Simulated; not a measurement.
# SbW3: one candidate structure, part 2 of 4

Aim: relax SbW3 from this start, A15 type (Pm-3n, No. 223), and see where it ends.

DFT PBE, scalar-relativistic, plane waves, PAW. The steps go on from the part before.

### 3 Rough relaxation on the coarse mesh (candidate A)

The input, input.yaml:

```yaml
crystal:
  lattice:
    - [5.3985725383, 0.0, 0.0]
    - [0.0, 5.3985725383, 0.0]
    - [0.0, 0.0, 5.3985725383]
  atoms:
    - { symbol: Sb, position: [0.0, 0.0, 0.0] }
    - { symbol: Sb, position: [0.5, 0.5, 0.5] }
    - { symbol: W, position: [0.0, 0.5, 0.25] }
    - { symbol: W, position: [0.0, 0.5, 0.75] }
    - { symbol: W, position: [0.25, 0.0, 0.5] }
    - { symbol: W, position: [0.75, 0.0, 0.5] }
    - { symbol: W, position: [0.5, 0.75, 0.0] }
    - { symbol: W, position: [0.5, 0.25, 0.0] }
basis:
  ecutwfc: 420
kpoints:
  mp_grid: { grid: [4, 4, 4] }
hamiltonian:
  xc: pbe
scf:
  occupations: { method: gaussian, width: 0.1 }
  lower_state_search: "off"
output:
  forces: true
  stress: true
  eigenvalues: true
relax:
  adjacent_minimum: "off"
  f_tol: 0.04
  max_steps: 70
  cell: { stress_tol: 0.4 }
```

On the command line:

```bash
$ dft run input.yaml --threads 1 --pin off --max-ram 2560MiB --backend cpu --events-out ev --progress --plain --runs-dir out
```

Standard output:

```text
Warning: RAYON_NUM_THREADS=1 ignored (pool sized by the plan → 1); use --threads N
Engine: dft, x86_64-unknown-linux-gnu
Pseudopotentials: kind: paw
Pseudopotential: Sb, paw, valence charge 15, recommended cutoff 420 eV (normal), Sb.paw
Pseudopotential: W, paw, valence charge 14, recommended cutoff 420 eV (normal), W.paw
Functional definition: PBE
  parameter kappa = 0.804
  parameter beta = 0.06672455060314922
  exchange = pbe_x(kappa = kappa, mu = beta*pi^2/3)
  correlation = pbe_c(beta = beta)
Crystal: 8 atoms, lattice volume = 157.339 Å³
Basis set: ecut = 420 eV, 3071 PW (Γ), exchange–correlation on 80×80×80 points (8 copies of the dense FFT grid, shifted against one another)
Bands: 69, of which v1, the nominal top of the filled ones, is band 57 counted from 1 (56 counted from 0)
Symmetry: 48 space group operations
Space group: Pm-3n (ITA 223), of the structure as read, at distance tolerance 5.4e-5 Å
k-points: 10 of 64
Non-local potential: Sb, projectors of the file, l = 0: 2, l = 1: 2, l = 2: 2, l = 3: 2
Non-local potential: W, projectors of the file, l = 0: 3, l = 1: 2, l = 2: 2, l = 3: 1
PAW form: soft (Blöchl's): semilocal exchange-correlation on the pseudo side does not see the compensation charge
PAW one-centre angular grid: Sb, 590 points (default); XC on 64 Gauss nodes
PAW one-centre angular grid: W, 590 points (default); XC on 64 Gauss nodes
Initial density: superposition of atomic densities (neutral atoms: chi_scale 0, normalization atom), corrected by the library's trained network
Initial wavefunctions: pseudopotential atomic-orbital guess
Functional: x = pbe(κ = 0.804, μ = 0.2195149727645171), c = pbe(β = 0.06672455060314922)
SCF iter   1: F=—  HF=-75271.876804 eV  |F-HF|=—  |Δ(HF+E_count)|=         —  Δρ=6.80e-3  dr2=5.43e-2  ethr=1.77e-3  ⟨swp⟩=5.9  Hψ=2697  notcnv=0
preconditioner: auto → Resta (q_TF=auto, 2.586 Å⁻¹)  ε∞=16.4  [insulator: Δε(μ)=0.144 eV  Ē_g=5.123 eV  σ=0.100 eV  W_gap=0.69  n_scr=32 (ndim 8)  ℏωp=20.1 eV  f_vac=0.000  D(μ)=5.84/eV (n_scr^D=32)  ε∞_Penn≈16.4]
SCF iter   2: F=—  HF=-75271.865738 eV  |F-HF|=—  |Δ(HF+E_count)|=   1.11e-2  Δρ=3.90e-3  dr2=1.79e-2  ethr=4.76e-5  ⟨swp⟩=1.0  Hψ=800  notcnv=0
SCF iter   3: F=—  HF=-75271.861277 eV  |F-HF|=—  |Δ(HF+E_count)|=   4.46e-3  Δρ=4.14e-4  dr2=1.85e-4  ethr=1.57e-5  ⟨swp⟩=2.0  Hψ=856  notcnv=0
SCF iter   4: F=—  HF=-75271.861261 eV  |F-HF|=—  |Δ(HF+E_count)|=   1.57e-5  Δρ=1.19e-4  dr2=1.42e-5  ethr=1.62e-7  ⟨swp⟩=3.0  Hψ=1347  notcnv=0
SCF iter   5: F=—  HF=-75271.861278 eV  |F-HF|=—  |Δ(HF+E_count)|=   1.68e-5  Δρ=1.61e-5  dr2=3.50e-7  ethr=1.25e-8  ⟨swp⟩=2.0  Hψ=808  notcnv=0
SCF iter   6: F=-75271.861278 eV  HF=-75271.861278 eV  |F-HF|=8.44e-10  |Δ(HF+E_count)|=   2.03e-8  Δρ=3.44e-6  dr2=1.19e-8  ethr=8.77e-11  ⟨swp⟩=9.6  Hψ=2835  notcnv=0
SCF 1 converged in 6 iterations: F = -75271.861278 eV  dr2 = 1.19e-8
relax step   1: F+E_penalty+E_count = -75271.86127793 eV  Δ(F+E_penalty+E_count) = +0.000e0 eV  max|allowed force component| = 4.626e-18 eV/Å  Δτ_max = 0.0000 Å  P = -24.493 GPa  Ω = 157.339 Å³  (6 SCF iters, dr2 threshold 1.00e-7 eV, accepted)
Crystal: 8 atoms, lattice volume = 135.432 Å³
Basis set: ecut = 420 eV, 2601 PW (Γ), exchange–correlation on 80×80×80 points (8 copies of the dense FFT grid, shifted against one another)
Initial density: handed on by an earlier stage of this run
Initial wavefunctions: those handed on with the density
iter 1 solved again at ethr=9.50e-5 eV; its pass at ethr=3.10e-3 eV (dr2=1.08e-1 eV) is discarded
SCF iter   1: F=—  HF=-75273.737215 eV  |F-HF|=—  |Δ(HF+E_count)|=         —  Δρ=7.36e-3  dr2=1.10e-1  ethr=9.50e-5  ⟨swp⟩=1.5  Hψ=3500  notcnv=0
preconditioner: auto → Kerker (q_TF=auto, 2.651 Å⁻¹)  [metal: Δε(μ)=0.034 eV  Ē_g=5.965 eV  σ=0.100 eV  W_gap=0.19  n_scr=32 (ndim 8)  ℏωp=21.6 eV  f_vac=0.000  D(μ)=8.12/eV (n_scr^D=80)]
SCF iter   2: F=—  HF=-75273.719800 eV  |F-HF|=—  |Δ(HF+E_count)|=   1.74e-2  Δρ=4.60e-3  dr2=4.45e-2  ethr=9.50e-5  ⟨swp⟩=1.2  Hψ=693  notcnv=0
SCF iter   3: F=—  HF=-75273.707463 eV  |F-HF|=—  |Δ(HF+E_count)|=   1.23e-2  Δρ=5.39e-4  dr2=4.55e-4  ethr=3.90e-5  ⟨swp⟩=2.0  Hψ=914  notcnv=0
SCF iter   4: F=—  HF=-75273.707329 eV  |F-HF|=—  |Δ(HF+E_count)|=   1.34e-4  Δρ=1.06e-4  dr2=1.98e-5  ethr=3.99e-7  ⟨swp⟩=2.2  Hψ=1237  notcnv=0
SCF iter   5: F=—  HF=-75273.707320 eV  |F-HF|=—  |Δ(HF+E_count)|=   9.16e-6  Δρ=2.68e-5  dr2=1.12e-6  ethr=1.74e-8  ⟨swp⟩=2.0  Hψ=918  notcnv=0
SCF iter   6: F=-75273.707320 eV  HF=-75273.707320 eV  |F-HF|=2.08e-8  |Δ(HF+E_count)|=   3.24e-7  Δρ=6.35e-6  dr2=4.10e-8  ethr=7.02e-10  ⟨swp⟩=7.9  Hψ=2657  notcnv=0
SCF 2 converged in 6 iterations: F = -75273.707320 eV  dr2 = 4.10e-8
relax step   2: F+E_penalty+E_count = -75273.70731974 eV  Δ(F+E_penalty+E_count) = -1.846e0 eV  max|allowed force component| = 3.441e-17 eV/Å  Δτ_max = 0.0000 Å  P = +1.578 GPa  Ω = 135.432 Å³  energy of the carried Pulay correction = +7.615e-3 eV  (6 SCF iters, dr2 threshold 8.00e-7 eV, accepted)
Crystal: 8 atoms, lattice volume = 136.582 Å³
Basis set: ecut = 420 eV, 2721 PW (Γ), exchange–correlation on 80×80×80 points (8 copies of the dense FFT grid, shifted against one another)
iter 1 solved again at ethr=3.27e-7 eV; its pass at ethr=3.10e-3 eV (dr2=3.73e-4 eV) is discarded
SCF iter   1: F=—  HF=-75273.710844 eV  |F-HF|=—  |Δ(HF+E_count)|=         —  Δρ=4.10e-4  dr2=3.52e-4  ethr=3.27e-7  ⟨swp⟩=3.0  Hψ=3400  notcnv=0
preconditioner: auto → Kerker (q_TF=auto, 2.647 Å⁻¹)  [metal: Δε(μ)=0.041 eV  Ē_g=5.940 eV  σ=0.100 eV  W_gap=0.23  n_scr=32 (ndim 8)  ℏωp=21.5 eV  f_vac=0.000  D(μ)=7.98/eV (n_scr^D=80)]
SCF iter   2: F=—  HF=-75273.710766 eV  |F-HF|=—  |Δ(HF+E_count)|=   7.72e-5  Δρ=2.52e-4  dr2=1.39e-4  ethr=3.09e-7  ⟨swp⟩=1.3  Hψ=696  notcnv=0
SCF iter   3: F=—  HF=-75273.710729 eV  |F-HF|=—  |Δ(HF+E_count)|=   3.77e-5  Δρ=3.14e-5  dr2=1.87e-6  ethr=1.22e-7  ⟨swp⟩=2.0  Hψ=914  notcnv=0
iter 4 did not close the SCF: its close was put off for the readings that it lacked (scf_convergence_deferred on its scf_iter line)
SCF iter   4: F=-75273.710728 eV  HF=-75273.710728 eV  |F-HF|=2.85e-8  |Δ(HF+E_count)|=   5.85e-7  Δρ=4.95e-6  dr2=3.46e-8  ethr=1.64e-9  ⟨swp⟩=2.8  Hψ=1330  notcnv=0
iter 5 did not close the SCF: its close was put off for the readings that it lacked (scf_convergence_deferred on its scf_iter line)
SCF iter   5: F=-75273.710728 eV  HF=-75273.710728 eV  |F-HF|=2.75e-9  |Δ(HF+E_count)|=   1.96e-8  Δρ=1.65e-6  dr2=4.02e-9  ethr=3.03e-11  ⟨swp⟩=2.0  Hψ=1005  notcnv=0
SCF iter   6: F=-75273.710728 eV  HF=-75273.710728 eV  |F-HF|=2.91e-11  |Δ(HF+E_count)|=   1.34e-9  Δρ=3.71e-7  dr2=1.30e-10  ethr=3.52e-12  ⟨swp⟩=1.1  Hψ=1782  notcnv=0
SCF 3 converged in 6 iterations: F = -75273.710728 eV  dr2 = 1.30e-10
relax step   3: F+E_penalty+E_count = -75273.71072806 eV  Δ(F+E_penalty+E_count) = -3.408e-3 eV  max|allowed force component| = 1.959e-17 eV/Å  Δτ_max = 0.0000 Å  P = -0.492 GPa  Ω = 136.582 Å³  energy of the carried Pulay correction = +7.187e-3 eV  (6 SCF iters, dr2 threshold 8.00e-7 eV, accepted)
Crystal: 8 atoms, lattice volume = 136.307 Å³
iter 1 solved again at ethr=1.85e-8 eV; its pass at ethr=3.10e-3 eV (dr2=2.11e-5 eV) is discarded
SCF iter   1: F=—  HF=-75273.711290 eV  |F-HF|=—  |Δ(HF+E_count)|=         —  Δρ=9.69e-5  dr2=1.95e-5  ethr=1.85e-8  ⟨swp⟩=3.0  Hψ=3116  notcnv=0
preconditioner: auto → Kerker (q_TF=auto, 2.648 Å⁻¹)  [metal: Δε(μ)=0.041 eV  Ē_g=5.951 eV  σ=0.100 eV  W_gap=0.23  n_scr=32 (ndim 8)  ℏωp=21.6 eV  f_vac=0.000  D(μ)=7.99/eV (n_scr^D=80)]
SCF iter   2: F=—  HF=-75273.711261 eV  |F-HF|=—  |Δ(HF+E_count)|=   2.91e-5  Δρ=5.95e-5  dr2=7.68e-6  ethr=1.71e-8  ⟨swp⟩=1.3  Hψ=696  notcnv=0
iter 3 did not close the SCF: its close was put off for the readings that it lacked (scf_convergence_deferred on its scf_iter line)
SCF iter   3: F=-75273.711259 eV  HF=-75273.711259 eV  |F-HF|=7.89e-8  |Δ(HF+E_count)|=   2.10e-6  Δρ=7.52e-6  dr2=1.13e-7  ethr=6.74e-9  ⟨swp⟩=2.0  Hψ=914  notcnv=0
iter 4 did not close the SCF: its close was put off for the readings that it lacked (scf_convergence_deferred on its scf_iter line)
SCF iter   4: F=-75273.711259 eV  HF=-75273.711259 eV  |F-HF|=1.48e-9  |Δ(HF+E_count)|=   3.77e-8  Δρ=1.17e-6  dr2=1.54e-9  ethr=9.89e-11  ⟨swp⟩=2.9  Hψ=1323  notcnv=0
iter 5 did not close the SCF: its close was put off for the readings that it lacked (scf_convergence_deferred on its scf_iter line)
SCF iter   5: F=-75273.711259 eV  HF=-75273.711259 eV  |F-HF|=1.46e-10  |Δ(HF+E_count)|=   1.06e-9  Δρ=4.19e-7  dr2=2.50e-10  ethr=1.35e-12  ⟨swp⟩=2.0  Hψ=992  notcnv=0
SCF iter   6: F=-75273.711259 eV  HF=-75273.711259 eV  |F-HF|=0.00e0  |Δ(HF+E_count)|=  7.28e-11  Δρ=8.50e-8  dr2=6.67e-12  ethr=1.00e-12  ⟨swp⟩=1.0  Hψ=1420  notcnv=0
SCF 4 converged in 6 iterations: F = -75273.711259 eV  dr2 = 6.67e-12
relax step   4: F+E_penalty+E_count = -75273.71125870 eV  Δ(F+E_penalty+E_count) = -5.306e-4 eV  max|allowed force component| = 1.843e-17 eV/Å  Δτ_max = 0.0000 Å  P = -0.006 GPa  Ω = 136.307 Å³  energy of the carried Pulay correction = +7.289e-3 eV  (6 SCF iters, dr2 threshold 6.06e-7 eV, accepted)
Basis set: ecut = 420 eV, 2601 PW (Γ), exchange–correlation on 72×72×72 points (8 copies of the dense FFT grid, shifted against one another)
Initial wavefunctions: pseudopotential atomic-orbital guess (no wavefunctions were taken with the density)
iter 1 solved again at ethr=1.62e-8 eV; its pass at ethr=3.10e-3 eV (dr2=1.84e-5 eV) is discarded
SCF iter   1: F=—  HF=-75273.704055 eV  |F-HF|=—  |Δ(HF+E_count)|=         —  Δρ=3.00e-4  dr2=1.66e-5  ethr=1.62e-8  ⟨swp⟩=3.9  Hψ=4764  notcnv=0
SCF iter   2: F=—  HF=-75273.703921 eV  |F-HF|=—  |Δ(HF+E_count)|=   1.33e-4  Δρ=1.61e-4  dr2=4.68e-6  ethr=1.46e-8  ⟨swp⟩=1.0  Hψ=690  notcnv=0
SCF iter   3: F=—  HF=-75273.703917 eV  |F-HF|=—  |Δ(HF+E_count)|=   4.33e-6  Δρ=6.18e-6  dr2=1.86e-8  ethr=4.10e-9  ⟨swp⟩=2.5  Hψ=1174  notcnv=0
iter 4 did not close the SCF: its close was put off for the readings that it lacked (scf_convergence_deferred on its scf_iter line)
SCF iter   4: F=-75273.703917 eV  HF=-75273.703917 eV  |F-HF|=7.13e-10  |Δ(HF+E_count)|=   4.03e-9  Δρ=1.45e-6  dr2=2.09e-9  ethr=1.63e-11  ⟨swp⟩=2.4  Hψ=995  notcnv=0
iter 5 did not close the SCF: its close was put off for the readings that it lacked (scf_convergence_deferred on its scf_iter line)
SCF iter   5: F=-75273.703917 eV  HF=-75273.703917 eV  |F-HF|=4.37e-11  |Δ(HF+E_count)|=  3.20e-10  Δρ=2.09e-7  dr2=5.63e-11  ethr=1.83e-12  ⟨swp⟩=2.0  Hψ=938  notcnv=0
SCF iter   6: F=-75273.703917 eV  HF=-75273.703917 eV  |F-HF|=1.46e-11  |Δ(HF+E_count)|=  4.37e-11  Δρ=6.69e-8  dr2=9.83e-12  ethr=1.00e-12  ⟨swp⟩=2.0  Hψ=1521  notcnv=0
SCF 5 converged in 6 iterations: F = -75273.703917 eV  dr2 = 9.83e-12
relax step   5: F+E_penalty+E_count = -75273.70391709 eV  Δ(F+E_penalty+E_count) = +7.342e-3 eV  max|allowed force component| = 5.551e-17 eV/Å  Δτ_max = 0.0000 Å  P = -0.011 GPa  Ω = 136.307 Å³  stress off target by 1.09e-2 GPa  SCF on the basis re-selected at this cell (its energy is not comparable with the rows above)  (6 SCF iters)
basis re-selected at this cell: Δ(F+E_penalty+E_count) = +7.342e-3 eV, ΔP = -0.005 GPa vs the last step (what re-selecting the basis moved, of the pressure what is left beyond the Pulay correction that the steps carried, after the strain that the cell walked since its last selection, with what the two solves' SCF thresholds leave and, on support functions, any second-order correction that the steps lacked; it is no measure of the basis error at this ecutwfc). The dense FFT grid was sized anew with the basis: this SCF ran on 36×36×36 points, the steps before it on 40×40×40, so part of this shift can come from that change (see relax.cell in the input reference). This SCF's stress stands 1.09e-2 GPa from its target on what of the cell is left free (relax.cell.stress_tol is 4.00e-1 GPa) and its largest allowed force component is 5.55e-17 eV/Å (relax.f_tol is 4.00e-2 eV/Å): within both
SCF converged after 6 iterations
Free energy (F): -75273.703917 eV
Harris-Foulkes:  -75273.703917 eV  (|F-HF|=1.46e-11)
Internal energy: -75273.663954 eV  (E = F + TS)
E sigma→0 (E₀):  -75273.683935 eV
Entropy (-TS):   -0.039963 eV (-4.995 meV/atom)
Fermi energy:    21.260030 eV
--- Per-component energies (eV) ---
  E_band       = -666.252713
  E_kinetic    = 3126.842681
  E_local      = -6092.494982  (includes V_loc(G=0)·N_el)
  E_nonlocal   = 742.534411
  E_hartree    = 2472.369559
  E_xc         = -1879.844467
  E_vxc        = -1627.880718  (∫ρ·V_xc dr)
  E_paw        = -60538.572229  (= ΣΔE_a)
  E_vpaw       = -1759.992723  (= ΣTr[D̂ρ^β])
  E_aug_tail   = -0.000362  (compensation charges beyond the density's cutoff)
  E_ewald      = -13104.498564
  E_smearing   = -0.039963  (= −TS)
  E_closure    = 0.000000  (closes the sum)
  Σ components = -75273.703917   (vs F -75273.703917, Δ=0.00e0)
--- Forces (eV/Å), atoms counted from 1 ---
  atom   1  Sb    -0.00000000     0.00000000     0.00000000
  atom   2  Sb     0.00000000    -0.00000000    -0.00000000
  atom   3  W     -0.00000000     0.00000000     0.00000000
  atom   4  W      0.00000000    -0.00000000     0.00000000
  atom   5  W     -0.00000000    -0.00000000    -0.00000000
  atom   6  W      0.00000000     0.00000000     0.00000000
  atom   7  W      0.00000000    -0.00000000     0.00000000
  atom   8  W     -0.00000000     0.00000000    -0.00000000
  max |Σ_I F_I| component: 3.70e-17 eV/Å
--- Stress (GPa, compression-positive) ---
       -0.010923       0.000000       0.000000
        0.000000      -0.010923      -0.000000
        0.000000      -0.000000      -0.010923
  P = ⅓ Tr σ = -0.0109 GPa (-0.109 kbar)
--- Band table (eV; the first three rows and the last of 10) ---
  k-point 0: bands = ["-53.1802", "-53.1522", "-53.1522", "-53.0363", "-53.0363", "-53.0363", "-18.1319", "-18.1319", "-18.0146", "-17.6543", "-17.6543", "-17.6543", "-17.3710", "-17.3710", "-17.3710", "-17.3629", "-17.3629", "-17.3629", "-17.2838", "-17.2838", "-17.2838", "-16.5784", "-16.5784", "-16.5784", "-8.8507", "-8.8507", "-8.8415", "-8.8415", "-8.8327", "-8.8327", "-8.8327", "-8.8319", "-8.8319", "-8.8319", "8.0171", "9.7833", "14.9054", "14.9054", "14.9054", "15.4274", "15.4274", "15.4274", "15.7484", "15.7484", "16.6233", "17.1614", "17.1614", "17.1614", "17.8662", "18.6469", "18.6469", "18.6469", "19.2824", "19.2824", "20.4825", "22.0782", "22.0782", "22.0782", "22.5522", "22.5522", "23.3321", "23.3321", "23.7109", "23.7109", "23.7109", "23.8540", "23.8540", "23.8540", "24.1368"]
  k-point 1: bands = ["-53.1731", "-53.1552", "-53.1384", "-53.0546", "-53.0363", "-53.0363", "-18.1248", "-18.0858", "-17.8730", "-17.6489", "-17.6489", "-17.6061", "-17.4107", "-17.4107", "-17.4034", "-17.3583", "-17.3159", "-17.3159", "-17.2967", "-17.2955", "-17.2955", "-16.8170", "-16.5789", "-16.5789", "-8.8496", "-8.8478", "-8.8427", "-8.8413", "-8.8364", "-8.8364", "-8.8327", "-8.8322", "-8.8321", "-8.8321", "8.3773", "9.6675", "14.3292", "14.3318", "14.9873", "14.9873", "15.6181", "15.6181", "16.1573", "16.7111", "17.1771", "17.2439", "17.2582", "17.2582", "18.0298", "18.5940", "18.5940", "18.6028", "19.3064", "19.3066", "21.0039", "21.5506", "21.8277", "21.8277", "22.4426", "22.6034", "22.7350", "22.8864", "23.0712", "23.0712", "23.1855", "23.4706", "23.4706", "24.1041", "24.1676"]
  k-point 2: bands = ["-53.1629", "-53.1629", "-53.0979", "-53.0979", "-53.0363", "-53.0363", "-18.1054", "-18.1054", "-17.6440", "-17.6440", "-17.5023", "-17.5023", "-17.4214", "-17.4214", "-17.3653", "-17.3653", "-17.3275", "-17.3275", "-17.3195", "-17.3195", "-17.2850", "-17.2850", "-16.5793", "-16.5793", "-8.8468", "-8.8468", "-8.8424", "-8.8424", "-8.8404", "-8.8404", "-8.8325", "-8.8325", "-8.8318", "-8.8318", "9.1595", "9.1595", "13.6944", "13.6944", "15.0243", "15.0243", "15.9023", "15.9023", "17.1067", "17.1067", "17.6129", "17.6129", "18.0017", "18.0017", "18.1150", "18.1150", "18.3774", "18.3774", "18.6746", "18.6746", "20.9808", "20.9808", "21.8163", "21.8163", "22.3425", "22.3425", "22.3464", "22.3464", "22.4856", "22.4856", "23.6999", "23.6999", "23.7395", "23.7395", "24.2969"]
  k-point 9: bands = ["-53.0992", "-53.0992", "-53.0992", "-53.0992", "-53.0992", "-53.0992", "-17.5984", "-17.5984", "-17.4808", "-17.4808", "-17.4808", "-17.4808", "-17.4808", "-17.4808", "-17.3362", "-17.3362", "-17.3362", "-17.3362", "-17.3018", "-17.3018", "-17.3018", "-17.3018", "-17.3018", "-17.3018", "-8.8417", "-8.8417", "-8.8417", "-8.8417", "-8.8400", "-8.8400", "-8.8400", "-8.8400", "-8.8400", "-8.8400", "9.8979", "9.8979", "14.6579", "14.6579", "14.6579", "14.6579", "14.6579", "14.6579", "17.7493", "17.7493", "17.7493", "17.7493", "17.7493", "17.7493", "19.3960", "19.3960", "19.3960", "19.3960", "19.4188", "19.4188", "19.4188", "19.4188", "19.4188", "19.4188", "22.2355", "22.2355", "22.2355", "22.2355", "22.2355", "22.2355", "22.9669", "22.9669", "22.9669", "22.9669", "22.9669"]
--- Relaxed structure (4 steps of the walk, 4 accepted, 1 SCFs on fresh bases) ---
  F+E_penalty+E_count = -75273.70391709 eV   max|allowed force component| = 5.551e-17 eV/Å   (the final SCF, on the basis selected at the relaxed cell)
  cell:  # Å, volume = 136.3066 Å³
    - [5.146424311400832, 9.62964972193618e-35, 0.0]
    - [-9.62964972193618e-35, 5.146424311400832, -5.135813185032629e-34]
    - [0.0, -5.135813185032629e-34, 5.146424311400832]
  atoms:
    - { symbol: Sb, position: [-2.8971258713633825e-35, -4.468059641274922e-36, 1.5352241314530074e-35] }
    - { symbol: Sb, position: [0.5, 0.5, 0.5] }
    - { symbol: W, position: [9.676441055470639e-36, 0.5, 0.25] }
    - { symbol: W, position: [-1.471933877924877e-36, 0.5, 0.75] }
    - { symbol: W, position: [0.25, -5.245252341709813e-35, 0.5] }
    - { symbol: W, position: [0.75, -6.211444835937423e-35, 0.5] }
    - { symbol: W, position: [0.5, 0.75, 1.758191630120917e-35] }
    - { symbol: W, position: [0.5, 0.25, 9.034828852272621e-36] }
```

It took 47 s on 1 thread of AMD EPYC 7R43 (Zen 3), shared host; peak memory 0.51 GiB.

Step by step:

```
step  E - E(step 1) (eV/cell)  largest force component (eV/Å)  pressure (GPa)  volume (Å³)
   1                   0.0000                          0.0000          -24.49       157.34
   2                  -1.8460                          0.0000            1.58       135.43
   3                  -1.8495                          0.0000           -0.49       136.58
   4                  -1.8500                          0.0000           -0.01       136.31
   5                  -1.8426                          0.0000           -0.01       136.31
```

Step 1 is the start. Step 5 repeats the geometry before it on a plane-wave basis chosen anew for that cell, so its energy need not be comparable with the rows above.

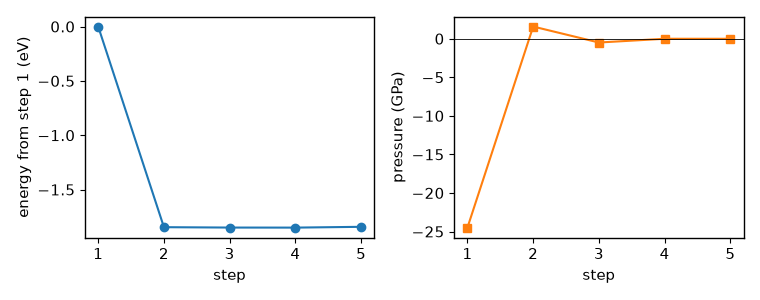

Energy and pressure along the relaxation.

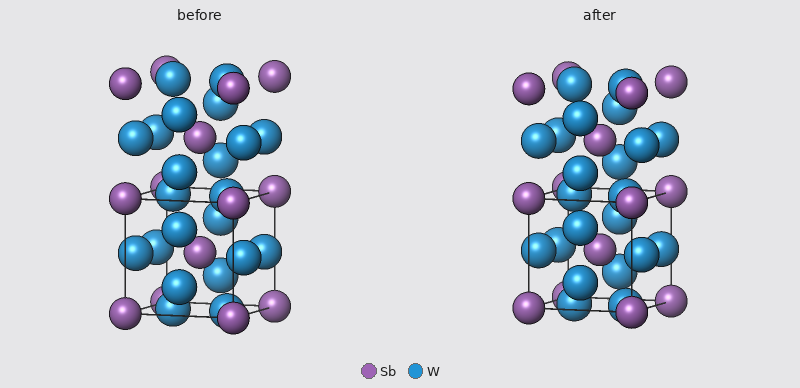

Before and after, at one scale.

|  | before | after | change |
| --- | --- | --- | --- |
| a (Å) | 5.399 | 5.146 | -4.7 % |
| b (Å) | 5.399 | 5.146 | -4.7 % |
| c (Å) | 5.399 | 5.146 | -4.7 % |
| volume (Å³/atom) | 19.67 | 17.04 | -13.4 % |
| shortest distance (Å) | 2.699 | 2.573 | -4.7 % |
| space group (0.01 Å) | Pm-3n | Pm-3n | same |

The run keeps the 48 symmetry operations of the start, so it could not have lowered the symmetry.

[end of part 2 of 4]
